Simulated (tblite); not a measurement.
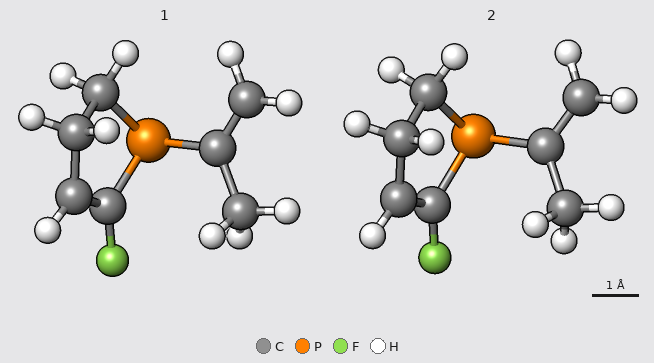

Two geometries of C$_{7}$H$_{10}$FP, drawn at one scale. One is the start of a relaxation, the other its converged end. Style: ball-and-stick. Shown face on.

All numbers below come from tblite 0.8.0, GFN2-xTB geometry optimisation, gas phase. 

Question: Which geometry has the lower energy?

Answer: Structure 1 is the relaxed one. Over 100 geometry steps the energy falls by 0.104 eV. An H atom moves most after the best rigid fit: 0.54 Å. Largest moves by element: H 0.54 Å, C 0.34 Å, F 0.29 Å, P 0.10 Å. Among the contacts that change: C–C 1.346 → 1.326 Å, C–P 1.865 → 1.847 Å, C–C 1.515 → 1.497 Å, C–H 1.091 → 1.078 Å. Bond angles that change, for instance: C–C–P 121.1° → 116.1°, P–C–F 124.3° → 120.1°, C–P–C 101.4° → 97.3°.

The GFN2-xTB geometry optimisation behind this (19 atoms in its input) took 0.65 s of wall time on one thread of Arm Neoverse V2, with a peak memory of 0.18 GiB. The host was shared with other jobs, which can slow a run.
